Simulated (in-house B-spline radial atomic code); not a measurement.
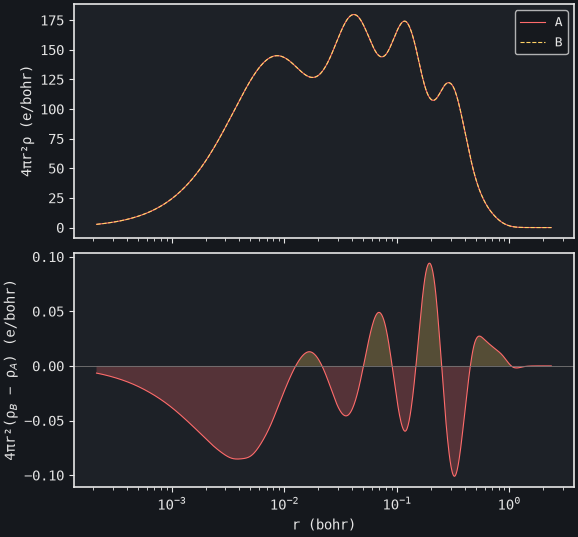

The neptunium ion Np²⁹⁺ in [Kr] 4d10 4f14 5s2 5p2 (open shells shared over both j by 2j + 1) was computed by two methods: LDA (PW92); PBEsol. Both runs are Dirac and spherical. Computed with an in-house B-spline radial code.

The plot shows both radial densities and the radial density of run B less that of run A; on the logarithmic r axis, areas aren't charges.

A is PBEsol and B is LDA (PW92).

**Where does the charge move between the methods?**

B holds 0.016 electrons more than A where the difference is positive (most at r = 0.19 bohr) and as many fewer where it is negative (most at r = 0.33 bohr), out of 64 electrons.

Cost: of two timed runs behind this, the shorter needed 1.1 s of wall time and the longer 1.5 s, on one thread (processor not recorded).
